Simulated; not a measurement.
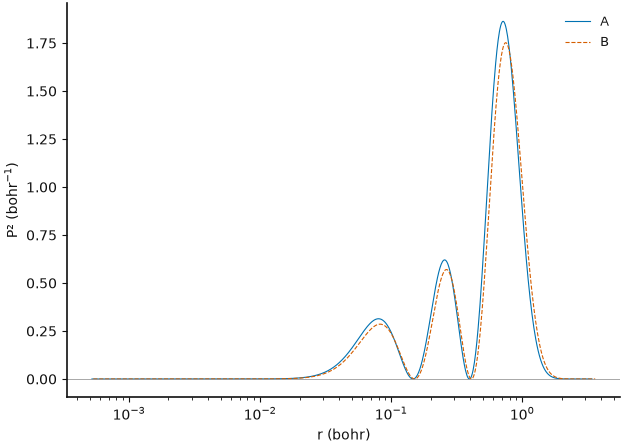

Two nuclei with the same 78 electrons, [Xe] 4f14 5d10, were computed: Cm¹⁸⁺; Pu¹⁶⁺. Computed with the in-house radial solver: scalar-relativistic Kohn-Sham, LB94 model potential, spin-polarised, spherical densities, finite nucleus.

The plot shows P² of the 5d down orbital in both runs (large components where relativistic).

**Assign A and B.**

A is Cm¹⁸⁺ (⟨r⟩ = 0.757 bohr, eigenvalue −467.4 eV); B is Pu¹⁶⁺ (⟨r⟩ = 0.799 bohr, eigenvalue −395.5 eV). The larger nuclear charge pulls the orbital in.

Time and hardware: of two timed runs behind this, the shorter took 13 s of wall time and the longer 17 s, on one thread (processor not recorded).
